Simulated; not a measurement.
**Run report: ZnNH$_{5}$O$_{2}$, nudged elastic band**

System: ZnNH$_{5}$O$_{2}$.
Method: RKS PBE0-D4/def2-SVP.

It belongs to a series of runs on one base structure; here: band between the two ends.

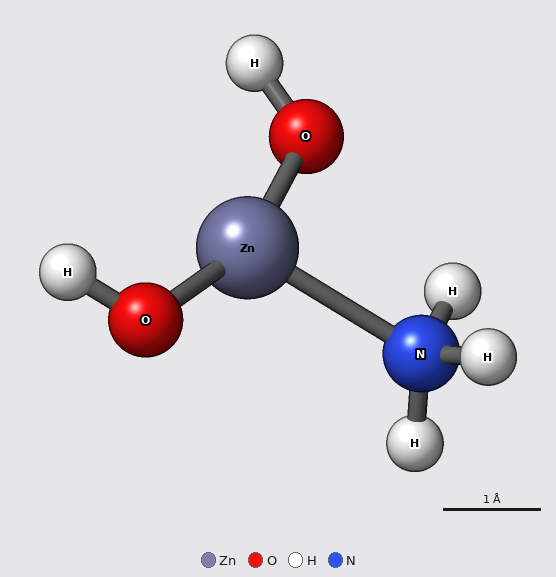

The starting structure (ball-and-stick view, seen at a tilt). Sticks mark near contacts.

**Summary**

| quantity | value |
| --- | --- |
| outcome | converged |
| highest image above the start | 0.577 eV |
| highest image above the end | 0.144 eV |
| hardware | 2 threads of Intel Xeon @ 2.70GHz, 189 GiB of memory available, shared host |
| wall time | 3.2 min (CPU time 6.1 min) |
| peak memory | 0.23 GiB |

Whether the highest image is a saddle point, and of what order, was not checked.

**Input file**
```yaml
crystal:
  periodic: [false, false, false]
  atoms:
    - { symbol: Zn, position_ang: [0.044161, 0.380839, -0.648857] }
    - { symbol: O, position_ang: [1.648893, 0.692533, 0.153476] }
    - { symbol: O, position_ang: [-1.288294, 0.420692, -1.860981] }
    - { symbol: H, position_ang: [0.494029, -0.628513, 1.519281] }
    - { symbol: "N", position_ang: [-0.41917, -0.796238, 1.086247] }
    - { symbol: H, position_ang: [2.286292, 1.246309, -0.303003] }
    - { symbol: H, position_ang: [-1.068124, 0.944196, -2.636739] }
    - { symbol: H, position_ang: [-0.551864, -1.799741, 0.974874] }
    - { symbol: H, position_ang: [-1.145723, -0.460178, 1.715704] }
basis:
  gaussian: { orbitals: def2-SVP }
hamiltonian:
  xc: pbe0
  dispersion: d4
neb:
  order_check: false
  images: 5
  f_tol: 0.03
  max_iterations: 60
  final_atoms:
    - { symbol: Zn, position_ang: [-0.63826831, -0.01579508, -0.52371596] }
    - { symbol: O, position_ang: [1.5279166, 0.34129272, -0.07006462] }
    - { symbol: O, position_ang: [-1.26264925, 0.65533915, -2.05615911] }
    - { symbol: H, position_ang: [1.15271969, -0.1200239, 0.73705556] }
    - { symbol: "N", position_ang: [-0.4448342, -0.81084386, 1.17539165] }
    - { symbol: H, position_ang: [1.8367006, 1.20517285, 0.22471002] }
    - { symbol: H, position_ang: [-0.55532301, 1.00295695, -2.60857599] }
    - { symbol: H, position_ang: [-0.57169729, -1.8218358, 1.21163094] }
    - { symbol: H, position_ang: [-1.04436482, -0.43636402, 1.90972952] }
  initial_path:
    images:
      - { positions_ang: [[0.044161, 0.380839, -0.648857], [1.648893, 0.692533, 0.153476], [-1.288294, 0.420692, -1.860981], [0.494029, -0.628513, 1.519281], [-0.41917, -0.796238, 1.086247], [2.286292, 1.246309, -0.303003], [-1.068124, 0.944196, -2.636739], [-0.551864, -1.799741, 0.974874], [-1.145723, -0.460178, 1.715704]] }
      - { positions_ang: [[-0.19504903, 0.36915868, -0.65704207], [1.5785977, 0.57101493, 0.07963987], [-1.29488634, 0.50271558, -1.99413566], [0.59820926, -0.53503848, 1.28429322], [-0.40720049, -0.79408326, 1.14070411], [2.13223726, 1.18849599, -0.07047653], [-0.91763488, 0.95093952, -2.70877116], [-0.51726911, -1.79844097, 1.06210366], [-0.97680435, -0.45486299, 1.86368656]] }
      - { positions_ang: [[-0.43425907, 0.35747836, -0.66522715], [1.5083024, 0.44949686, 0.00580375], [-1.30147869, 0.58473916, -2.12729033], [0.70238951, -0.44156396, 1.04930544], [-0.39523099, -0.79192852, 1.19516122], [1.97818251, 1.13068298, 0.16204994], [-0.76714577, 0.95768303, -2.78080332], [-0.48267421, -1.79714093, 1.14933331], [-0.8078857, -0.44954797, 2.01166913]] }
      - { positions_ang: [[-0.6734691, 0.34579804, -0.67341222], [1.43800709, 0.32797879, -0.06803238], [-1.30807103, 0.66676274, -2.26044499], [0.80656977, -0.34808945, 0.81431766], [-0.38326148, -0.78977378, 1.24961834], [1.82412777, 1.07286997, 0.39457641], [-0.61665665, 0.96442655, -2.85283548], [-0.44807932, -1.7958409, 1.23656297], [-0.63896705, -0.44423296, 2.15965169]] }
      - { positions_ang: [[-0.66173551, 0.225267, -0.62351347], [1.46797693, 0.33241677, -0.06870979], [-1.29293044, 0.66295488, -2.1923497], [0.92195308, -0.2720676, 0.78856362], [-0.40378572, -0.79679714, 1.22487611], [1.82831871, 1.11697093, 0.33795428], [-0.5962121, 0.97727001, -2.77141565], [-0.48928531, -1.80450587, 1.22825229], [-0.77409964, -0.44160998, 2.0763443]] }
      - { positions_ang: [[-0.65000191, 0.10473596, -0.57361472], [1.49794676, 0.33685474, -0.06938721], [-1.27778984, 0.65914701, -2.1242544], [1.03733638, -0.19604575, 0.76280959], [-0.42430996, -0.8038205, 1.20013388], [1.83250966, 1.16107189, 0.28133215], [-0.57576756, 0.99011348, -2.68999582], [-0.5304913, -1.81317083, 1.21994162], [-0.90923223, -0.438987, 1.99303691]] }
      - { positions_ang: [[-0.63826831, -0.01579508, -0.52371596], [1.5279166, 0.34129272, -0.07006462], [-1.26264925, 0.65533915, -2.05615911], [1.15271969, -0.1200239, 0.73705556], [-0.4448342, -0.81084386, 1.17539165], [1.8367006, 1.20517285, 0.22471002], [-0.55532301, 1.00295695, -2.60857599], [-0.57169729, -1.8218358, 1.21163094], [-1.04436482, -0.43636402, 1.90972952]] }
```

Launched with:
```bash
dft run input.yaml --threads 2 --pin off --max-ram 3072MiB --backend cpu --events-out ev --progress --plain --runs-dir out
```

**What the program printed**
```
Engine: dft, x86_64-unknown-linux-gnu
Functional definition: PBE0
  parameter a = 0.25
  parameter kappa = 0.804
  parameter beta = 0.06672455060314922
  exchange = (1 - a)*pbe_x(kappa = kappa, mu = beta*pi^2/3) + a*exact_x
  correlation = pbe_c(beta = beta)
1032 factors; integrals over basis functions are off by at most 4.8e-4 eV
mean field evaluation 1: about -54048.8738 eV, gradient 8.8e1 eV
mean field evaluation 2: about -54025.1716 eV, gradient 1.4e2 eV
mean field evaluation 4: about -54062.2317 eV, gradient 6.6e0 eV
mean field evaluation 8: about -54062.4136 eV, gradient 4.8e-1 eV
mean field evaluation 16: about -54062.4140 eV, gradient 4.3e-5 eV
mean field -54062.41396520 eV, -1986.7570684009 hartree, gradient 4.3e-5 eV, S^2 0.000000; 0 other end points of the search recorded, 0 dependent functions left out
the calculation of the forces begins
reference -54062.41399925 eV, -1986.7570696522 hartree; 29, 29 occupied and 69, 69 virtual orbitals, 1032 factors
1034 factors; integrals over basis functions are off by at most 7.8e-4 eV
mean field -54061.98048028 eV, -1986.7411381239 hartree, gradient 3.3e-5 eV, S^2 0.000000; 0 other end points of the search recorded, 0 dependent functions left out
[... from here on the field's lines of each further geometry are left out, up to the last ...]
NEB iter   1: max|band force component| = 8.298e0 eV/Å  barrier→ = 1.2875 eV  barrier← = 0.8539 eV  Δτ_max = 0.1815 Å  (186 SCF iters)
NEB iter   2: max|band force component| = 1.704e0 eV/Å  barrier→ = 0.7526 eV  barrier← = 0.3191 eV  Δτ_max = 0.2000 Å  (151 SCF iters)
NEB iter   3: max|band force component| = 9.273e-1 eV/Å  barrier→ = 0.6672 eV  barrier← = 0.2337 eV  Δτ_max = 0.1035 Å  (157 SCF iters)
NEB iter   4: max|band force component| = 6.113e-1 eV/Å  barrier→ = 0.6130 eV  barrier← = 0.1795 eV  Δτ_max = 0.0660 Å  (155 SCF iters)
NEB iter   5: max|band force component| = 3.035e-1 eV/Å  barrier→ = 0.5916 eV  barrier← = 0.1580 eV  CI = image 4  Δτ_max = 0.0439 Å  (157 SCF iters)
NEB iter   6: max|band force component| = 1.435e-1 eV/Å  barrier→ = 0.5824 eV  barrier← = 0.1488 eV  CI = image 4  Δτ_max = 0.0637 Å  (158 SCF iters)
NEB iter   7: max|band force component| = 1.202e-1 eV/Å  barrier→ = 0.5783 eV  barrier← = 0.1447 eV  CI = image 4  Δτ_max = 0.0314 Å  (159 SCF iters)
NEB iter   8: max|band force component| = 6.180e-2 eV/Å  barrier→ = 0.5773 eV  barrier← = 0.1438 eV  CI = image 4  Δτ_max = 0.0073 Å  (160 SCF iters)
NEB iter   9: max|band force component| = 4.330e-2 eV/Å  barrier→ = 0.5772 eV  barrier← = 0.1437 eV  CI = image 4  Δτ_max = 0.0041 Å  (122 SCF iters)
the calculation of the forces begins
reference -54061.94660573 eV, -1986.7398932570 hartree; 29, 29 occupied and 69, 69 virtual orbitals, 1034 factors
1033 factors; integrals over basis functions are off by at most 1.2e-3 eV
mean field -54061.83688711 eV, -1986.7358611720 hartree, gradient 2.5e-5 eV, S^2 0.000000; 1 other end points of the search recorded, 0 dependent functions left out
the calculation of the forces begins
reference -54061.83692166 eV, -1986.7358624419 hartree; 29, 29 occupied and 69, 69 virtual orbitals, 1033 factors
NEB iter  10: max|band force component| = 2.182e-2 eV/Å  barrier→ = 0.5772 eV  barrier← = 0.1437 eV  CI = image 4  Δτ_max = 0.0000 Å  (257 SCF iters)
```

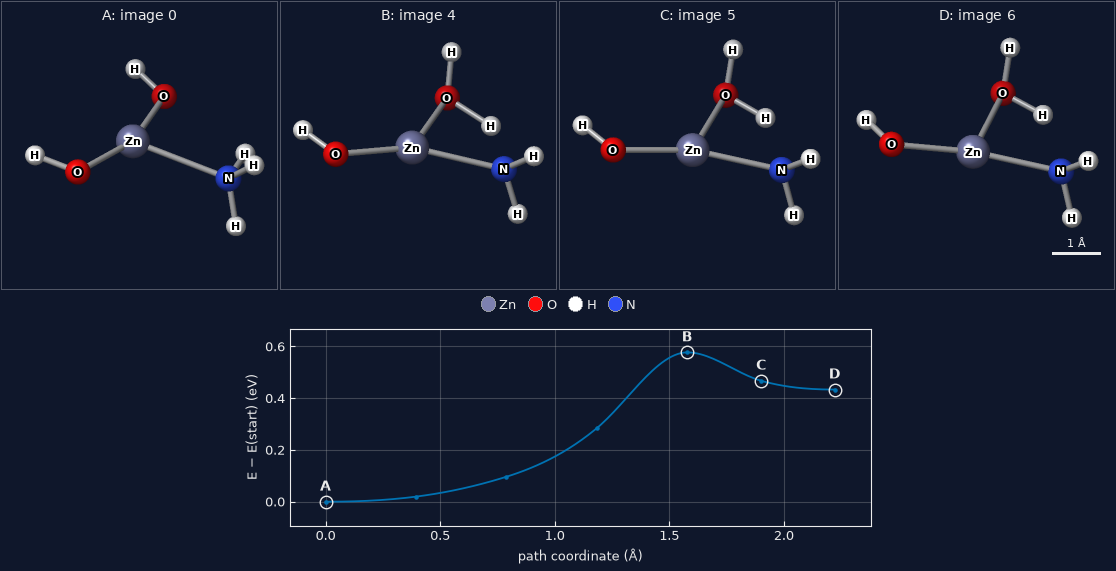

Images of the last band (counted from 0; ball-and-stick, seen at a tilt) above the energy along the path; the line is a cubic interpolation that uses the forces. The highest image is number 4, 0.577 eV above the start and 0.144 eV above the end (the climbing image); the end lies 0.434 eV above the start. The path is 2.22 Å long. The band converged in 10 iterations.

```
Total energy: -54061.94370049 eV, -1986.7397864915 hartree
Atom 0 at    -0.433591     0.100937    -0.631791 Å, force     0.003354    -0.003789     0.004742 eV/Å
Atom 1 at     1.472010     0.290871     0.039478 Å, force    -0.005084    -0.006735    -0.003543 eV/Å
Atom 2 at    -1.330770     0.616511    -2.095287 Å, force    -0.000744     0.001281    -0.000937 eV/Å
Atom 3 at     0.841115    -0.245212     0.897504 Å, force    -0.000980     0.001296     0.000751 eV/Å
Atom 4 at    -0.361648    -0.765223     1.138222 Å, force    -0.002439    -0.000205    -0.002846 eV/Å
Atom 5 at     1.917312     1.109054     0.279552 Å, force     0.004267     0.006529     0.001508 eV/Å
Atom 6 at    -0.757258     1.044369    -2.738768 Å, force     0.000208     0.000013     0.000476 eV/Å
Atom 7 at    -0.433102    -1.778684     1.212465 Å, force     0.001110     0.002382    -0.000350 eV/Å
Atom 8 at    -0.913868    -0.372723     1.898628 Å, force     0.000309    -0.000772     0.000200 eV/Å
Dipole moment:     0.233542     0.073592     0.497384 e Å
this run last wrote the band of iteration 10 to [file]
```

**The last band as extended XYZ (Å, eV, eV/Å)**
```
9
Properties=species:S:1:pos:R:3:forces:R:3 image=0 energy=-54062.52087
Zn    0.0442    0.3808   -0.6489   -0.0172  -0.0053  -0.0077
O     1.6489    0.6925    0.1535    0.0080   0.0003   0.0055
O    -1.2883    0.4207   -1.8610    0.0108  -0.0003   0.0085
H     0.4940   -0.6285    1.5193   -0.0062   0.0026  -0.0059
N    -0.4192   -0.7962    1.0862    0.0155   0.0059   0.0005
H     2.2863    1.2463   -0.3030    0.0006  -0.0012   0.0007
H    -1.0681    0.9442   -2.6367   -0.0037   0.0018  -0.0037
H    -0.5519   -1.7997    0.9749   -0.0010  -0.0036  -0.0013
H    -1.1457   -0.4602    1.7157   -0.0066  -0.0003   0.0033
9
Properties=species:S:1:pos:R:3:forces:R:3 image=1 energy=-54062.50131
Zn   -0.0472    0.3297   -0.6801    0.0268   0.0187   0.0041
O     1.5773    0.5716    0.1319    0.0066   0.0355   0.0301
O    -1.3099    0.5007   -1.9526    0.0042  -0.0202   0.0204
H     0.5554   -0.5743    1.3772   -0.0094  -0.0201   0.0406
N    -0.4092   -0.8109    1.1053   -0.0040  -0.0007  -0.0100
H     2.1763    1.2542   -0.1752    0.0424   0.0026  -0.0553
H    -0.9790    0.9881   -2.7134   -0.0236  -0.0072   0.0115
H    -0.5212   -1.8228    1.0972   -0.0141  -0.0023  -0.0247
H    -1.0423   -0.4364    1.8096   -0.0290  -0.0064  -0.0168
9
Properties=species:S:1:pos:R:3:forces:R:3 image=2 energy=-54062.42444
Zn   -0.1372    0.2772   -0.7015    0.1035   0.0587  -0.0235
O     1.5530    0.4250    0.0398    0.0444   0.0578   0.0422
O    -1.3291    0.5702   -2.0200    0.0132  -0.0228   0.0472
H     0.5912   -0.5146    1.2428   -0.0444  -0.0778   0.1240
N    -0.4002   -0.8056    1.1240   -0.0321  -0.0153  -0.0107
H     2.0462    1.2457    0.0013    0.0742   0.0553  -0.1330
H    -0.8934    1.0242   -2.7492   -0.0653  -0.0129  -0.0035
H    -0.4778   -1.8186    1.1838   -0.0421  -0.0230  -0.0234
H    -0.9526   -0.4037    1.8790   -0.0514  -0.0199  -0.0194
9
Properties=species:S:1:pos:R:3:forces:R:3 image=3 energy=-54062.23647
Zn   -0.2780    0.2001   -0.6837    0.3343   0.2049  -0.1107
O     1.5009    0.3375   -0.0116    0.0482   0.0790  -0.1035
O    -1.3413    0.6035   -2.0780   -0.0133  -0.0275   0.0300
H     0.6528   -0.4105    1.0777   -0.4065  -0.3462   0.3819
N    -0.3666   -0.7775    1.1370   -0.0106  -0.0252  -0.0057
H     1.9440    1.1661    0.1789    0.0614   0.1431  -0.1955
H    -0.8043    1.0409   -2.7481   -0.0836  -0.0069  -0.0234
H    -0.4197   -1.7904    1.2175    0.0257  -0.0257   0.0073
H    -0.8877   -0.3699    1.9103    0.0444   0.0044   0.0196
9
Properties=species:S:1:pos:R:3:forces:R:3 image=4 energy=-54061.94367
Zn   -0.4336    0.1009   -0.6318    0.0034  -0.0038   0.0047
O     1.4720    0.2909    0.0395   -0.0051  -0.0067  -0.0035
O    -1.3308    0.6165   -2.0953   -0.0007   0.0013  -0.0009
H     0.8411   -0.2452    0.8975   -0.0010   0.0013   0.0008
N    -0.3616   -0.7652    1.1382   -0.0024  -0.0002  -0.0028
H     1.9173    1.1091    0.2796    0.0043   0.0065   0.0015
H    -0.7573    1.0444   -2.7388    0.0002   0.0000   0.0005
H    -0.4331   -1.7787    1.2125    0.0011   0.0024  -0.0003
H    -0.9139   -0.3727    1.8986    0.0003  -0.0008   0.0002
9
Properties=species:S:1:pos:R:3:forces:R:3 image=5 energy=-54062.05325
Zn   -0.5506    0.0318   -0.5763   -0.1051  -0.0636   0.0501
O     1.5205    0.3018    0.0070    0.0431   0.0092  -0.0320
O    -1.3113    0.6216   -2.0831    0.0098   0.0073   0.0114
H     1.0424   -0.1515    0.8029    0.1832   0.0837  -0.0885
N    -0.4134   -0.7775    1.1491   -0.0453  -0.0087   0.0173
H     1.9101    1.1305    0.3042   -0.0022   0.0167   0.0155
H    -0.7034    1.0323   -2.7048    0.0427  -0.0119   0.0346
H    -0.4997   -1.7908    1.2067   -0.0596  -0.0101  -0.0038
H    -0.9945   -0.3983    1.8942   -0.0666  -0.0226  -0.0047
9
Properties=species:S:1:pos:R:3:forces:R:3 image=6 energy=-54062.08733
Zn   -0.6383   -0.0158   -0.5237    0.0030  -0.0031   0.0034
O     1.5279    0.3413   -0.0701   -0.0067  -0.0020   0.0013
O    -1.2626    0.6553   -2.0562    0.0003   0.0015  -0.0032
H     1.1527   -0.1200    0.7371    0.0022  -0.0003   0.0003
N    -0.4448   -0.8108    1.1754    0.0010   0.0002  -0.0051
H     1.8367    1.2052    0.2247    0.0061   0.0037  -0.0003
H    -0.5553    1.0030   -2.6086   -0.0022   0.0001  -0.0012
H    -0.5717   -1.8218    1.2116    0.0004  -0.0011  -0.0011
H    -1.0444   -0.4364    1.9097   -0.0040   0.0012   0.0061
```
